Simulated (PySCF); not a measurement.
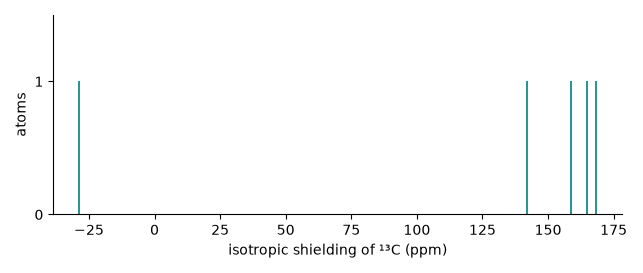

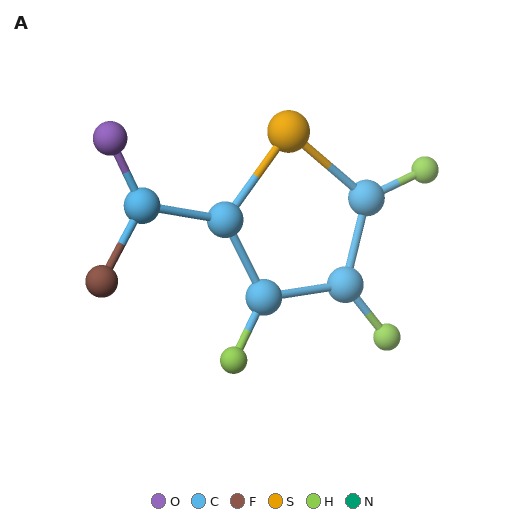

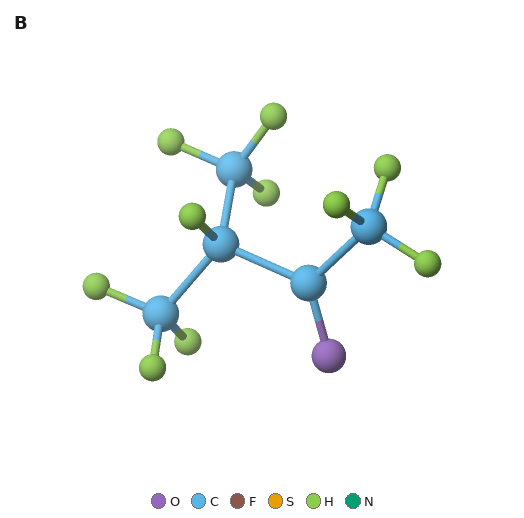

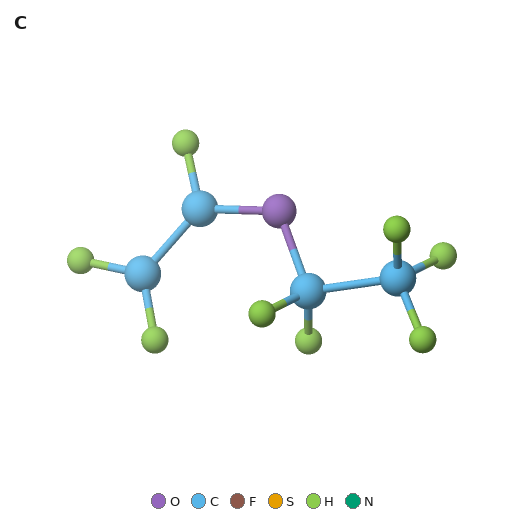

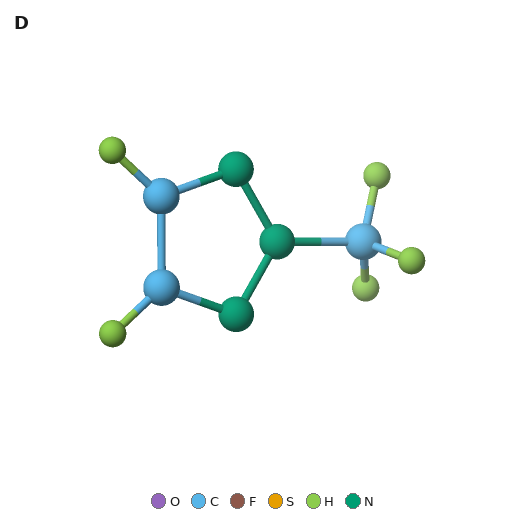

The sticks are computed shieldings of one of the molecules, for one fixed geometry (PBE0-D3(BJ)/def2-SVP) with near-equal lines merged to their mean. Low shielding means a high chemical shift. Method: GIAO PBE0/def2-TZVP NMR shielding, non-relativistic, gas phase (PySCF 2.14.0).

Question: Match the spectrum to a structure.

Answer: B, `CC(=O)C(C)C`. Its 5 C atoms give lines at −28.8, 142.1, 158.6, 164.8, 168.3 ppm.

Cost: 4 timed runs behind this (PBE0/def2-TZVP NMR shielding; inputs of 11 to 16 atoms) took 19 to 42 s of wall time each, on one thread (processor not recorded).
